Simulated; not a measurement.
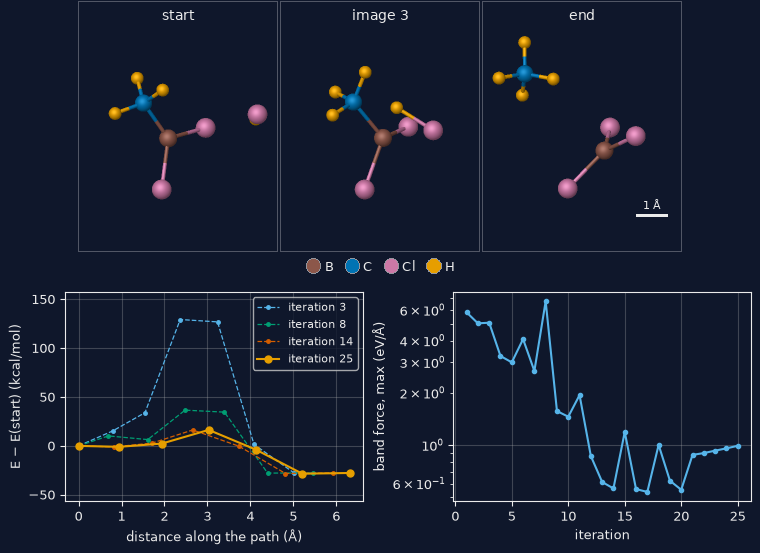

A nudged-elastic-band calculation for CH₄BCl₃, made up of CH$_{3}$BCl$_{2}$ and HCl. Images are numbered from 0 (start) to 6 (end). The plot follows the band through its iterations. The picture is a ball-and-stick view, seen at a tilt.

The calculation used RKS r2SCAN-D4/STO-3G. Run with 5 movable images; climbing image.

Question: How did the profile develop, and is the result final?

Answer: The result isn't final. The band hadn't converged when the run stopped after 25 iterations. The largest component of the band force went from 5.8 to 0.99 eV/Å. The barrier read from it is provisional: over the last two iterations the highest image moved from 15.2 kcal/mol to 16.3 kcal/mol. The largest force component is 1.44 eV/Å at the start and 1.22 eV/Å at the end; unless such forces sit on atoms held in place, that end is no minimum, and the barrier measured from it can be far off. The first iteration put the highest image at 195.6 kcal/mol. The highest point, image 3, lies 16.3 kcal/mol above the start and 44.0 kcal/mol above the end; the end is at −27.7 kcal/mol relative to the start. Image 5 lies below both ends, at −28.5 kcal/mol, which may mean an intermediate minimum or an end that is no minimum.

Limits of the set-up: the start holds two separate molecules, 2.7 Å apart at their closest, whose relative position is a soft coordinate; STO-3G is a minimal basis, so the numbers are rough.

Time and hardware: the run behind this (9 atoms in its input) lasted 82 s of wall time on 4 threads of Intel Xeon Platinum 8488C. The command was `dft run in.yaml --threads 4 --pin off --events-out ev --progress --plain --max-ram 9574MiB`. The host was shared with other jobs. The program was a development build.
